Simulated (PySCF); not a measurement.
**Single-point calculation of CO2**

CO2, computed with RKS-based B3LYP, C def2-TZVP, O def2-TZVP; non-relativistic Hamiltonian; density fitting (PySCF 2.14.0).

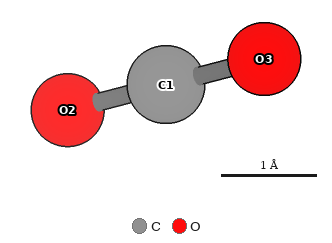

The input geometry (ball-and-stick view, seen at a tilt; atoms are numbered from 1 in the order of the input).

### The input
```python
from pyscf import gto, scf, dft
mol = gto.M(atom='''
C      0.000000     0.000000     0.000000
O      0.000000     0.000000     1.240000
O      0.000000     0.000000    -1.240000''',
    basis={'C': 'def2-TZVP', 'O': 'def2-TZVP'},
    charge=0, spin=0)
mf = dft.RKS(mol, xc='B3LYP')
mf.grids.atom_grid = (50, 194)
aux = {'C': 'def2-universal-JKFIT', 'O': 'def2-universal-JKFIT'}
mf = mf.density_fit(auxbasis=aux)
mf.conv_tol = 1e-08
mf.diis_space = 10
mf.max_cycle = 60
mf.init_guess = 'minao'
mf.verbose = 4
mf.kernel()
```

The script is an equivalent of the set-up of the self-consistent field. The run itself was carried out by a driver, which started from the orbitals of the step before it where there was one and computed the further properties.

Run as:
```bash
OMP_NUM_THREADS=2 python axn.py task.json out
```

### Output
```
init E= -188.884356428886
  HOMO = -0.416394741014383  LUMO = -0.0363984375711603  gap/eV = 10.34023
cycle= 1 E= -188.46067009769  delta_E= 0.424  |g|= 0.999  |ddm|= 1.73
  HOMO = -0.282555267938633  LUMO = -0.0340057885593307  gap/eV = 6.76338
cycle= 2 E= -187.778644917403  delta_E= 0.682  |g|=  2.2  |ddm|= 1.29
  HOMO = -0.373033341170196  LUMO = -0.0221196765721795  gap/eV = 9.54885
cycle= 3 E= -188.647673924357  delta_E= -0.869  |g|= 0.0509  |ddm|= 0.878
  HOMO = -0.383783383399051  LUMO = -0.0326031396377479  gap/eV = 9.55610
cycle= 4 E= -188.648006507107  delta_E= -0.000333  |g|= 0.0211  |ddm|= 0.0403
  HOMO = -0.380005981221905  LUMO = -0.0273766591031694  gap/eV = 9.59553
cycle= 5 E= -188.648100205039  delta_E= -9.37e-05  |g|= 0.00357  |ddm|= 0.0133
  HOMO = -0.380396299964749  LUMO = -0.0275592840808679  gap/eV = 9.60118
cycle= 6 E= -188.648102042404  delta_E= -1.84e-06  |g|= 0.000619  |ddm|= 0.00163
  HOMO = -0.380400884337243  LUMO = -0.0275291923195618  gap/eV = 9.60213
cycle= 7 E= -188.648102112706  delta_E= -7.03e-08  |g|= 4.67e-05  |ddm|= 0.000293
  HOMO = -0.380402467316315  LUMO = -0.0275285416235749  gap/eV = 9.60219
cycle= 8 E= -188.648102113096  delta_E= -3.9e-10  |g|= 6.85e-07  |ddm|= 2.37e-05
  HOMO = -0.380402540584758  LUMO = -0.0275285299141688  gap/eV = 9.60219
```

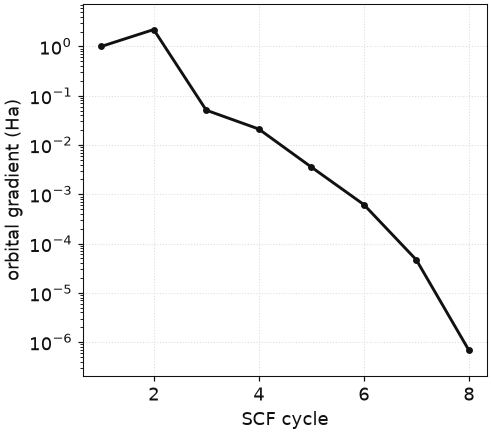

Convergence of the self-consistent field: orbital gradient against the SCF cycle. The residual comes down, with one marked jump up, by a factor of about 2, at step 2.

```
Extra cycle  E= -188.648102113096  delta_E= -4.55e-13  |g|= 1.04e-06  |ddm|= 9.26e-07
converged SCF energy = -188.648102113096
```

### Key numbers

```csv
quantity,value
outcome,converged
SCF energy,−188.648102 hartree
hardware,"2 threads of Arm Neoverse V2, 24 GiB of memory available, shared host"
wall time,2.8 s (CPU time 4.9 s)
peak memory,0.3 GiB
```
